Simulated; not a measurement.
# Band structure of 1T-BiTeBr 3 layers

1T-BiTeBr 3 layers, with a = 4.280 Å in the plane. The plot shows bands computed with PBE (a plane-wave cutoff of 420 eV and 12 × 12 × 1 k-points). Zero is the top of the valence band.

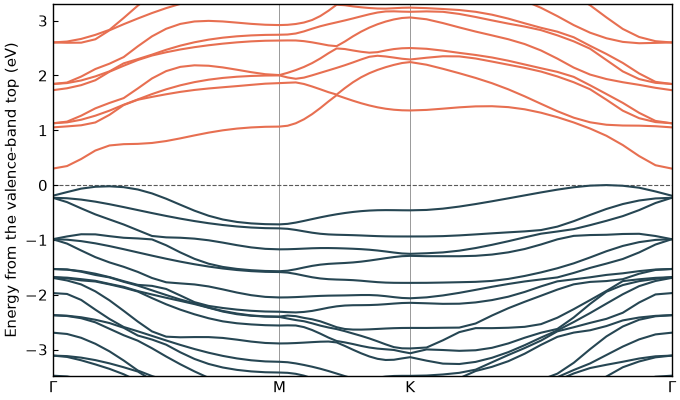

On the lines shown, the highest filled state is between Γ and K (about 25 % of the way from Γ), the lowest empty one at Γ. The gap between them is 0.30 eV and indirect; the smallest vertical gap is 0.47 eV, between Γ and M (about 6 % of the way from Γ). Spin–orbit coupling is left out.

| point | highest filled (eV) | lowest empty (eV) | difference (eV) |
| --- | --- | --- | --- |
| Γ | −0.19 | 0.30 | 0.49 |
| M | −0.72 | 1.07 | 1.78 |
| K | −0.46 | 1.36 | 1.82 |

The run (SCF, bands and DOS, PBE-D3(BJ), BiTeBr, 9 atoms, k-mesh 12×12×1, cutoff 420 eV) took 61 s on 4 threads of Intel Xeon Platinum 8375C at 2.90GHz (Ice Lake), shared host.
